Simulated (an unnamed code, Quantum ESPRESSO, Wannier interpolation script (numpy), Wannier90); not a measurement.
# free-standing square Fe monolayer, spacing 2.822 A: anomalous Hall and Nernst conductivities from Wannier functions, part 2 of 3

Aim: the intrinsic anomalous Hall and Nernst conductivities of free-standing square Fe monolayer, spacing 2.822 A, and how far they are converged.

Quantum ESPRESSO and Wannier90; PBEsol, plane waves, spinors with spin–orbit coupling; Wannier interpolation.

So far. Step 2 (The state with spin–orbit coupling): The run ends ferromagnetic, in the typed pattern.

## (7) Check of the interpolation

Level of this step: PBEsol plane-wave DFT on spinors with spin-orbit coupling, PseudoDojo norm-conserving fully relativistic potentials; Wannier interpolation (Wannier90).

Before any sum the model is held against the path.

File w.win:

```
(the same file with)
geninterp = true
```

On the command line:

```
OMP_NUM_THREADS=1 postw90.x w > geninterp.out
```

What it wrote:

```text
[excerpt: banners, tables of k-points and intermediate centres left out]
                                    SYSTEM
                                    ------
                              Lattice Vectors (Ang)
                    a_1     2.822000   0.000000   0.000000
                    a_2     0.000000   2.822000   0.000000
                    a_3     0.000000   0.000000  14.000000
                   Unit Cell Volume:     111.49158  (Ang^3)
                        Reciprocal-Space Vectors (Ang^-1)
                    b_1     2.226501   0.000000   0.000000
                    b_2     0.000000   2.226501   0.000000
                    b_3     0.000000   0.000000   0.448799
 *----------------------------------------------------------------------------*
 |   Site       Fractional Coordinate          Cartesian Coordinate (Ang)     |
 +----------------------------------------------------------------------------+
 | fe   1   0.00000   0.00000   0.50000   |    0.00000   0.00000   7.00000    |
 *----------------------------------------------------------------------------*
 *-------------------------------- POSTW90 -----------------------------------*
 |  Number of Wannier Functions               :                18             |
 |  Number of electrons per state             :                 1             |
 |  Scissor shift applied to conduction bands :             0.000             |
 |  Number of valence bands                   :       not defined             |
 |  Fermi energy (eV)                         :             0.000             |
 |  Output verbosity (1=low, 5=high)          :                 1             |
 |  Timing Level (1=low, 5=high)              :                 1             |
 |  Optimisation (0=memory, 3=speed)          :                 3             |
[... cut ...]
 *----------------------------------------------------------------------------*
 *----------------------------------------------------------------------------*
 *------------------------Generic Band Interpolation--------------------------*
 |  Compute Properties at given k-points      :                 T             |
 |  Calculate band gradients                  :                 F             |
 |  Write data into a single file             :                 T             |
 *----------------------------------------------------------------------------*
 *---------------------------------- K-MESH ----------------------------------*
 +----------------------------------------------------------------------------+
 |                    Distance to Nearest-Neighbour Shells                    |
 |                    ------------------------------------                    |
 |          Shell             Distance (Ang^-1)          Multiplicity         |
 |          -----             -----------------          ------------         |
 +----------------------------------------------------------------------------+
 | The b-vectors are chosen automatically                                     |
 | The following shells are used:                       1,  2                 |
 +----------------------------------------------------------------------------+
 |                        Shell   # Nearest-Neighbours                        |
 |                        -----   --------------------                        |
 |                          1               4                                 |
 |                          2               2                                 |
 +----------------------------------------------------------------------------+
 | Completeness relation is fully satisfied [Eq. (B1), PRB 56, 12847 (1997)]  |
 +----------------------------------------------------------------------------+
 |                  b_k Vectors (Ang^-1) and Weights (Ang^2)                  |
 |                  ----------------------------------------                  |
 |            No.         b_k(x)      b_k(y)      b_k(z)        w_b           |
 |            ---        --------------------------------     --------        |
 +----------------------------------------------------------------------------+
 |                           b_k Directions (Ang^-1)                          |
 |                           -----------------------                          |
 |            No.           x           y           z                         |
 |            ---        --------------------------------                     |
 +----------------------------------------------------------------------------+
 Reading restart information from file w.chk :
 written on   at 23:43:47 ... done
 *---------------------------------------------------------------------------*
 |                      Generic Band Interpolation routines                  |
 *---------------------------------------------------------------------------*
 |                                All done.                                  |
 *---------------------------------------------------------------------------*
 All done: postw90 exiting
```

Hardware: 1 MPI rank of Arm Neoverse V2, shared host.

Wannier model against the run's bands. Electronic bands along the path, in eV, zero at the Fermi level; # counts the bands kept:

```tsv
point	#5	#6	#7	#8	#9	#10	#11	#12
Γ	-2.35	-2.29	-1.99	-0.86	0.14	0.41	0.74	0.79
X	-2.25	-1.19	-0.55	0.67	0.75	0.82	0.92	0.94
M	-1.26	-0.90	-0.14	-0.09	1.05	1.71	4.84	4.94
Γ	-2.35	-2.29	-1.99	-0.86	0.14	0.41	0.74	0.79
```

The same for DFT:

```tsv
point	#5	#6	#7	#8	#9	#10	#11	#12
Γ	-2.35	-2.29	-1.99	-0.86	0.14	0.41	0.74	0.79
X	-2.25	-1.17	-0.56	0.53	0.69	0.75	0.92	0.94
M	-1.26	-0.91	-0.14	-0.08	1.07	1.70	4.37	4.47
Γ	-2.35	-2.29	-1.99	-0.86	0.14	0.41	0.74	0.79
```

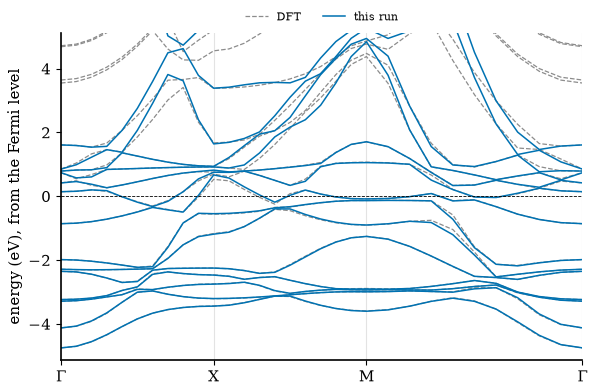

Electronic bands along the path; dashed: DFT.

Read from the output:

| Property | Result |
| --- | --- |
| miss along the path near the Fermi energy, r.m.s. | 0.0352 eV |
| miss along the path near the Fermi energy, largest | 0.1697 eV |

## (8) Hall conductivity by postw90

postw90 sums the same curvature point by point at zero temperature, here on a coarse mesh as a check of size and sign.

File w.win:

```
(the same file with)
berry = true
berry_task = ahc
berry_kmesh = 55 55 1
berry_curv_adpt_kmesh = 5
berry_curv_adpt_kmesh_thresh = 50
fermi_energy_min = -2.4834
fermi_energy_max = -0.4834
fermi_energy_step = 0.1
```

On the command line:

```
OMP_NUM_THREADS=1 mpirun -n 2 postw90.x w > ahc.out
```

What it wrote:

```text
[excerpt: banners, tables of k-points and intermediate centres left out]
                                    SYSTEM
                                    ------
                              Lattice Vectors (Ang)
                    a_1     2.822000   0.000000   0.000000
                    a_2     0.000000   2.822000   0.000000
                    a_3     0.000000   0.000000  14.000000
                   Unit Cell Volume:     111.49158  (Ang^3)
                        Reciprocal-Space Vectors (Ang^-1)
                    b_1     2.226501   0.000000   0.000000
                    b_2     0.000000   2.226501   0.000000
                    b_3     0.000000   0.000000   0.448799
 *----------------------------------------------------------------------------*
 |   Site       Fractional Coordinate          Cartesian Coordinate (Ang)     |
 +----------------------------------------------------------------------------+
 | fe   1   0.00000   0.00000   0.50000   |    0.00000   0.00000   7.00000    |
 *----------------------------------------------------------------------------*
 *-------------------------------- POSTW90 -----------------------------------*
 |  Number of Wannier Functions               :                18             |
 |  Number of electrons per state             :                 1             |
 |  Scissor shift applied to conduction bands :             0.000             |
 |  Number of valence bands                   :       not defined             |
 |  Fermi energy     :      21 steps from   -2.483 to   -0.483 eV             |
 |  Output verbosity (1=low, 5=high)          :                 1             |
 |  Timing Level (1=low, 5=high)              :                 1             |
 |  Optimisation (0=memory, 3=speed)          :                 3             |
[... cut ...]
 ==========     0.0000    -0.0000  -365.7201
 Fermi energy (ev):   -1.4834
  Points triggering refinement:    0( 0.00%)
 AHC (S/cm)       x          y          z
 ==========     0.0000    -0.0000  -126.9138
 Fermi energy (ev):   -1.3834
  Points triggering refinement:    0( 0.00%)
 AHC (S/cm)       x          y          z
 ==========     0.0000    -0.0000   -64.8545
 Fermi energy (ev):   -1.2834
  Points triggering refinement:    0( 0.00%)
 AHC (S/cm)       x          y          z
 ==========     0.0000    -0.0000   -37.8294
 Fermi energy (ev):   -1.1834
  Points triggering refinement:    0( 0.00%)
 AHC (S/cm)       x          y          z
 ==========    -0.0000    -0.0000   -21.5782
 Fermi energy (ev):   -1.0834
  Points triggering refinement:    0( 0.00%)
 AHC (S/cm)       x          y          z
 ==========    -0.0000     0.0000    -7.7538
 Fermi energy (ev):   -0.9834
  Points triggering refinement:    0( 0.00%)
 AHC (S/cm)       x          y          z
 ==========    -0.0000     0.0000    -0.3286
 Fermi energy (ev):   -0.8834
  Points triggering refinement:    0( 0.00%)
 AHC (S/cm)       x          y          z
 ==========    -0.0000     0.0000     7.9851
 Fermi energy (ev):   -0.7834
  Points triggering refinement:    0( 0.00%)
 AHC (S/cm)       x          y          z
 ==========     0.0000    -0.0000     0.0928
 Fermi energy (ev):   -0.6834
  Points triggering refinement:    1( 0.03%)
 AHC (S/cm)       x          y          z
 ==========     0.0000     0.0000    38.0142
 Fermi energy (ev):   -0.5834
  Points triggering refinement:    8( 0.26%)
 AHC (S/cm)       x          y          z
 ==========     0.0000    -0.0000    92.9516
 Fermi energy (ev):   -0.4834
  Points triggering refinement:    0( 0.00%)
 AHC (S/cm)       x          y          z
 ==========     0.0000    -0.0000    53.1110
 All done: postw90 exiting
```

T = 0 K, mesh [55, 55, 1]. Table of anomalous Hall conductivity, xy by shift of the Fermi energy, zero at the Fermi energy typed for the model:

```tsv
shift of the Fermi energy (eV)	anomalous Hall conductivity, xy (e²/h)
-1.000	-0.092
-0.900	-0.104
-0.800	-0.119
-0.700	-0.151
-0.600	-0.198
-0.500	-0.13
-0.400	-0.394
-0.300	-1.31
-0.200	-1.09
-0.100	-1.32
0.000	-0.459
0.100	-0.235
0.200	-0.137
0.300	-0.078
0.400	-0.028
0.500	-0.001
0.600	0.029
0.700	0
0.800	0.137
0.900	0.336
1.000	0.192
```

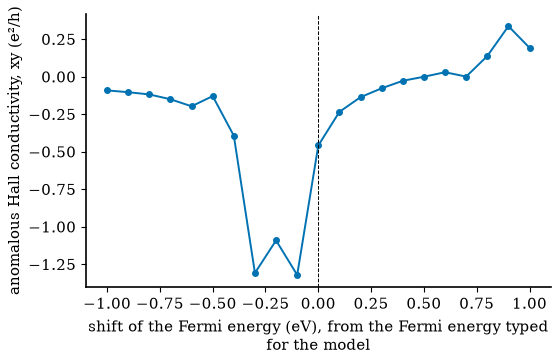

Anomalous Hall conductivity, xy, plotted against shift of the Fermi energy.

The scan is centred on the Fermi energy typed for the model. At zero temperature and on this coarse mesh it is a rough check: at zero shift it gives -0.459 against -0.712 from the script's dense sum, whose Fermi energy is moved by -32 meV.

(Continued in part 3 of 3.)

[Logs and program files are shortened in this print: banners, set-up blocks, solver, clock and traceback lines can be left out without a mark of their own.]

[Logs are printed without paths, hosts, clocks, repeated set-up lines and the standing remarks that a program may print on its own settings, such as how far it seeks lower states.]

[Hosts, paths, dates, database ids (printed as entryN), source tags and the programs' standing remarks are cut or masked in the printed files.]

[Where a cell is said to come from a database of computed structures, the database is the Materials Project.]

[Lattice constants of own cells that a recipe calls measured were typed without a cited source.]

[This study's Quantum ESPRESSO runs used version 7.5.]
